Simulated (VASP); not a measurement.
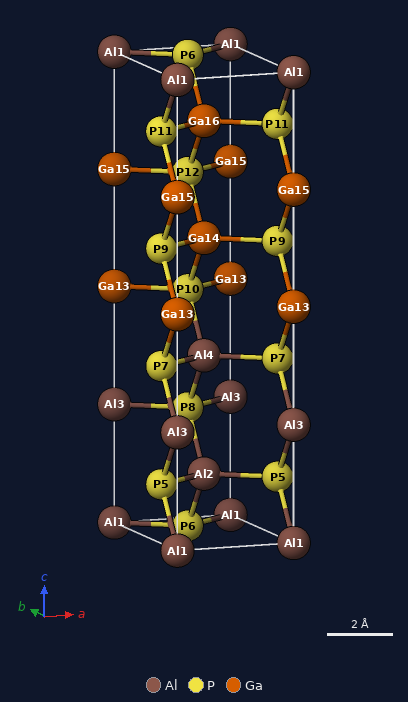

The structure as given in the input (ball-and-stick view of the cell of the calculation, seen slightly off an axis; atoms are numbered from 1 in the order of the input). An atom can appear more than once, as a periodic image.

## Potential calculation of AlGaP$_{2}$ (part 1 of 2)

System: AlGaP$_{2}$ (interface cell, 16 atoms in the cell).
Method: Kohn-Sham DFT of a periodic cell, LDA, VASP PAW LDA potentials, recommended, no spin polarisation (VASP 6.6.1).

### INCAR
```
  PREC = Accurate
  ENCUT = 220
  EDIFF = 1E-7
  ISMEAR = 0
  SIGMA = 0.05
  LREAL = False
  LASPH = True
  NELM = 100
  ALGO = Normal
  ISIF = 2
  LWAVE = False
  LCHARG = True
  LVHAR = True
  KPAR = 2
```

### KPOINTS
```
Automatic mesh
0
Gamma
  3 2 1
```

### POSCAR
```
AlGaP2                                  
1.0
    3.8624266839      0.0000000000      0.0000000000
    0.0000000000      5.4622962000      0.0000000000
    0.0000000000      0.0000000000     14.8234082920
  Al              P               Ga            
     4     8     4
Direct
     0.0000000000000000    0.9966868041166786    0.0001036236236639
     0.5000000000000000    0.4970103750909466    0.1255496448785396
     0.0000000000000000    0.9971165976210222    0.2512147580194085
     0.5000000000000000    0.4969375381671434    0.3768635376225318
     0.0000000000000000    0.2530669901221003    0.1256373373806804
     0.5000000000000000    0.7527881801193427    0.0000314065182277
     0.0000000000000000    0.2524836001540232    0.3769693735383290
     0.5000000000000000    0.7530023797341920    0.2511086643691260
     0.0000000000000000    0.2531361921680984    0.6264769643542849
     0.5000000000000000    0.7535497438661909    0.5021108834919901
     0.0000000000000000    0.2538564385575798    0.8751980018559737
     0.5000000000000000    0.7531935689430870    0.7510724017261281
     0.0000000000000000    0.9969591219916003    0.5021237059038061
     0.5000000000000000    0.4968131656595534    0.6266036929273261
     0.0000000000000000    0.9967059603789371    0.7509240769828961
     0.5000000000000000    0.4966933433095042    0.8752036484071022
```

Machine: 8 threads of Intel Xeon (Granite Rapids), 128 GiB of memory available, shared host.

Launch command:
```bash
cat potpaw_LDA.64/Al/POTCAR potpaw_LDA.64/P/POTCAR potpaw_LDA.64/Ga_d/POTCAR > POTCAR
mpirun -np 8 vasp_std > vasp.out
```

### OSZICAR
```
N       E                     dE             d eps       ncg     rms          rms(c)
DAV:   1     0.541720258773E+03    0.54172E+03   -0.27365E+04   528   0.104E+03
DAV:   2    -0.127431316530E+02   -0.55446E+03   -0.53259E+03   608   0.296E+02
DAV:   3    -0.849684596630E+02   -0.72225E+02   -0.69979E+02   600   0.100E+02
DAV:   4    -0.890456147781E+02   -0.40772E+01   -0.40490E+01   728   0.249E+01
DAV:   5    -0.891160259492E+02   -0.70411E-01   -0.70194E-01   656   0.312E+00    0.165E+01
DAV:   6    -0.861365746381E+02    0.29795E+01   -0.54069E+00   720   0.171E+01    0.104E+01
DAV:   7    -0.856974485559E+02    0.43913E+00   -0.39988E+00   592   0.658E+00    0.283E+00
DAV:   8    -0.856364257726E+02    0.61023E-01   -0.56319E-01   640   0.528E+00    0.130E+00
DAV:   9    -0.856368124823E+02   -0.38671E-03   -0.60158E-02   632   0.243E+00    0.430E-01
DAV:  10    -0.856361886670E+02    0.62382E-03   -0.61969E-03   624   0.129E+00    0.124E-01
DAV:  11    -0.856364211081E+02   -0.23244E-03   -0.23308E-03   672   0.243E-01    0.336E-02
DAV:  12    -0.856364323047E+02   -0.11197E-04   -0.10463E-04   688   0.726E-02    0.245E-02
DAV:  13    -0.856364361040E+02   -0.37993E-05   -0.21455E-05   680   0.802E-02    0.139E-02
DAV:  14    -0.856364366455E+02   -0.54150E-06   -0.72077E-06   632   0.463E-02    0.349E-03
DAV:  15    -0.856364369049E+02   -0.25944E-06   -0.30234E-06   656   0.107E-02    0.289E-03
DAV:  16    -0.856364369163E+02   -0.11367E-07   -0.34315E-07   440   0.435E-03
   1 F= -.85636437E+02 E0= -.85636437E+02  d E =-.292537E-12
```

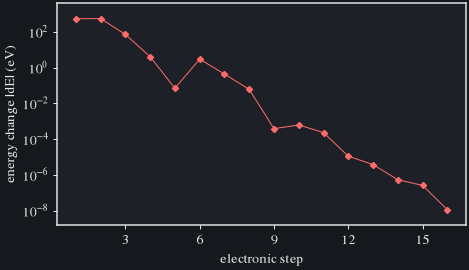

Convergence of the self-consistent field: energy change |dE| against the electronic step. It takes 16 electronic steps. The density is held fixed in the first few steps, and dE rises again when its update begins.

### Parts of OUTCAR
```
PREC = Accurate
   ENCUT = 220
   EDIFF = 1E-7
   ISMEAR = 0
   LREAL = False
   LASPH = True
   NELM = 100
   ISIF = 2

 ion  position               nearest neighbor table
   1  0.000  0.997  0.000-  11 2.32   5 2.33   6 2.35   6 2.35
   2  0.500  0.497  0.126-   6 2.33   8 2.33   5 2.35   5 2.35
   3  0.000  0.997  0.251-   5 2.33   7 2.33   8 2.35   8 2.35
   4  0.500  0.497  0.377-  10 2.33   8 2.33   7 2.35   7 2.35
   5  0.000  0.253  0.126-   3 2.33   1 2.33   2 2.35   2 2.35
   6  0.500  0.753  0.000-  16 2.32   2 2.33   1 2.35   1 2.35
   7  0.000  0.252  0.377-  13 2.32   3 2.33   4 2.35   4 2.35
   8  0.500  0.753  0.251-   2 2.33   4 2.33   3 2.35   3 2.35
   9  0.000  0.253  0.626-  13 2.31  15 2.32  14 2.35  14 2.35
  10  0.500  0.754  0.502-  14 2.32   4 2.33  13 2.34  13 2.34
  11  0.000  0.254  0.875-  15 2.32   1 2.32  16 2.34  16 2.34
  12  0.500  0.753  0.751-  16 2.31  14 2.32  15 2.34  15 2.34
  13  0.000  0.997  0.502-   9 2.31   7 2.32  10 2.34  10 2.34
  14  0.500  0.497  0.627-  12 2.32  10 2.32   9 2.35   9 2.35
  15  0.000  0.997  0.751-   9 2.32  11 2.32  12 2.34  12 2.34
  16  0.500  0.497  0.875-  12 2.31   6 2.32  11 2.34  11 2.34

  LATTYP: Found a simple orthorhombic cell.
 ALAT       =     3.8624266839
 B/A-ratio  =     1.4142135624
 C/A-ratio  =     3.8378484578

  Lattice vectors:

 A1 = (   3.8624266839,   0.0000000000,   0.0000000000)
 A2 = (   0.0000000000,   5.4622962000,   0.0000000000)
 A3 = (   0.0000000000,   0.0000000000,  14.8234082920)

Analysis of symmetry for initial positions (statically):
=====================================================================
 Subroutine PRICEL returns:
 Original cell was already a primitive cell.

 Routine SETGRP: Setting up the symmetry group for a
 simple orthorhombic supercell.

 Subroutine GETGRP returns: Found  2 space group operations
 (whereof  2 operations were pure point group operations)
 out of a pool of  8 trial point group operations.

The static configuration has the point symmetry C_1h.

Analysis of symmetry for dynamics (positions and initial velocities):
=====================================================================
 Subroutine PRICEL returns:
 Original cell was already a primitive cell.

 Routine SETGRP: Setting up the symmetry group for a
 simple orthorhombic supercell.

 Subroutine GETGRP returns: Found  2 space group operations
 (whereof  2 operations were pure point group operations)
 out of a pool of  8 trial point group operations.

The dynamic configuration has the point symmetry C_1h.

 Subroutine INISYM returns: Found  2 space group operations
 (whereof  2 operations are pure point group operations),
 and found     1 'primitive' translations

----------------------------------------------------------------------------------------

                                     Primitive cell

  volume of cell :     312.7401

  direct lattice vectors                    reciprocal lattice vectors
     3.862426684  0.000000000  0.000000000     0.258904591  0.000000000  0.000000000
     0.000000000  5.462296200  0.000000000     0.000000000  0.183073192  0.000000000
     0.000000000  0.000000000 14.823408292     0.000000000  0.000000000  0.067460869

  length of vectors
     3.862426684  5.462296200 14.823408292     0.258904591  0.183073192  0.067460869

  position of ions in fractional coordinates (direct lattice)
     0.000000000  0.996686804  0.000103624
     0.500000000  0.497010375  0.125549645
     0.000000000  0.997116598  0.251214758
     0.500000000  0.496937538  0.376863538
     0.000000000  0.253066990  0.125637337
     0.500000000  0.752788180  0.000031407
     0.000000000  0.252483600  0.376969374
     0.500000000  0.753002380  0.251108664
     0.000000000  0.253136192  0.626476964
     0.500000000  0.753549744  0.502110883
     0.000000000  0.253856439  0.875198002
     0.500000000  0.753193569  0.751072402
     0.000000000  0.996959122  0.502123706
     0.500000000  0.496813166  0.626603693
     0.000000000  0.996705960  0.750924077
     0.500000000  0.496693343  0.875203648

  ion indices of the primitive-cell ions
   primitive index   ion index
                 1           1
                 2           2
                 3           3
                 4           4
                 5           5
                 6           6
                 7           7
                 8           8
                 9           9
                10          10
                11          11
                12          12
                13          13
                14          14
                15          15
                16          16

----------------------------------------------------------------------------------------

 KPOINTS: Automatic mesh

Automatic generation of k-mesh.
 Grid dimensions read from file:
 generate k-points for:    3    2    1

 Generating k-lattice:

  Cartesian coordinates                     Fractional coordinates (reciprocal lattice)
     0.086301530  0.000000000  0.000000000     0.333333333  0.000000000  0.000000000
     0.000000000  0.091536596  0.000000000     0.000000000  0.500000000  0.000000000
     0.000000000  0.000000000  0.067460869     0.000000000  0.000000000  1.000000000

  Length of vectors
     0.086301530  0.091536596  0.067460869

  Shift w.r.t. Gamma in fractional coordinates (k-lattice)
     0.000000000  0.000000000  0.000000000

 Subroutine IBZKPT returns following result:
 ===========================================

 Found      4 irreducible k-points:

 Following reciprocal coordinates:
            Coordinates               Weight
  0.000000  0.000000  0.000000      1.000000
  0.333333  0.000000  0.000000      2.000000
  0.000000  0.500000  0.000000      1.000000
  0.333333  0.500000  0.000000      2.000000
   k-points           NKPTS =      4   k-points in BZ     NKDIM =      4   number of bands    NBANDS=     64
   number of dos      NEDOS =    301   number of ions     NIONS =     16
   total plane-waves  NPLWV =  40320
   dimension x,y,z NGX =    20 NGY =   28 NGZ =   72
   dimension x,y,z NGXF=    40 NGYF=   56 NGZF=  144
   ions per type =               4   8   4
   NGX,Y,Z   is equivalent  to a cutoff of   8.61,  8.52,  8.07 a.u.
   NGXF,Y,Z  is equivalent  to a cutoff of  17.22, 17.04, 16.15 a.u.
 SYSTEM =  unknown system
   PREC   = accura    normal or accurate (medium, high low for compatibility)
   ISTART =      0    job   : 0-new  1-cont  2-samecut
   ICHARG =      2    charge: 1-file 2-atom 10-const
   ISPIN  =      1    spin polarized calculation?
   LNONCOLLINEAR =      F non collinear calculations
   LSORBIT =      F    spin-orbit coupling
   LASPH  =      T    aspherical Exc in radial PAW
   ENCUT  =  220.0 eV  16.17 Ry    4.02 a.u.   4.67  6.61 17.93*2*pi/ulx,y,z
   NELM   =    100;   NELMIN=  2; NELMDL= -5     # of ELM steps
   EDIFF  = 0.1E-06   stopping-criterion for ELM
   LREAL  =      F    real-space projection
   EDIFFG = 0.1E-05   stopping-criterion for IOM
   NSW    =      0    number of steps for IOM
   IBRION =     -1    ionic relax: 0-MD 1-quasi-New 2-CG
   NFREE  =      0    steps in history (QN), initial steepest desc. (CG)
   ISIF   =      2    stress and relaxation
   ISYM   =      2    0-nonsym 1-usesym 2-fastsym
   POTIM  = 0.5000    time-step for ionic-motion
   TEBEG  =    0.0;   TEEND  =   0.0 temperature during run
   PSTRESS=    0.0 pullay stress
   NELECT =     104.0000    total number of electrons
   NUPDOWN=      -1.0000    fix difference up-down
   EMIN   =  10.00;   EMAX   =-10.00  energy-range for DOS
   EFERMI =   0.00;   METHOD = LEGACY
   ISMEAR =     0;   SIGMA  =   0.05  broadening in eV -4-tet -1-fermi 0-gaus
   EFERMI_NEDOS =   21; number of points for ismear=-14 and -15
   IALGO  =     38    algorithm
   IMIX   =      4    mixing-type and parameters
     AMIX     =   0.40;   BMIX     =  1.00
     AMIX_MAG =   1.60;   BMIX_MAG =  1.00
  volume/ion in A,a.u.               =      19.55       131.90
  Fermi-wavevector in a.u.,A,eV,Ry     =   1.134205  2.143336 17.502809  1.286420
  Thomas-Fermi vector in A             =   2.270908
   LORBIT       =      0    0 simple, 1 ext, 2 COOP (PROOUT), +10 PAW based schemes
   GGA     = CA    functional components
   LHFCALC =     F    Hartree Fock is set to
   AEXX    =    0.0000 exact exchange contribution
   IVDW    =     0    specifies the selected vdW correction
   LEPSILON=     F    determine dielectric tensor
   LRPA    =     F    only Hartree local field effects (RPA)
 non-spin polarized calculation
 Gauss-broadening in eV      SIGMA  =   0.05
  energy-cutoff  :      220.00
  volume of cell :      312.74
 maximum number of plane-waves:      2331
 NGX is ok and might be reduce to    20
   NGX =  9   NGY = 13   NGZ = 35

 number of electron     103.9999796 magnetization

 Free energy of the ion-electron system (eV)
  ---------------------------------------------------
  ext. energy  EPLUGINS =         0.00000000
  ---------------------------------------------------
  free energy    TOTEN  =       -85.63643692 eV

  energy without entropy =      -85.63643692  energy(sigma->0) =      -85.63643692

 E-fermi :   5.3799     XC(G=0):  -9.9547     alpha+bet :-11.5975

 val. band max:        5.1375188472   @ k =   0.0000   0.0000   0.0000
 cond. band min:       6.1676800454   @ k =   0.0000   0.0000   0.0000
 fundamental gap:      1.0301611981
 Fermi energy:         5.3799045325
```

Time and hardware: the VASP run behind this (16 atoms in its input) needed 6 s of wall time on 8 MPI ranks of Intel Xeon 6975P-C (Granite Rapids). The machine was shared with other jobs, which can slow a run.
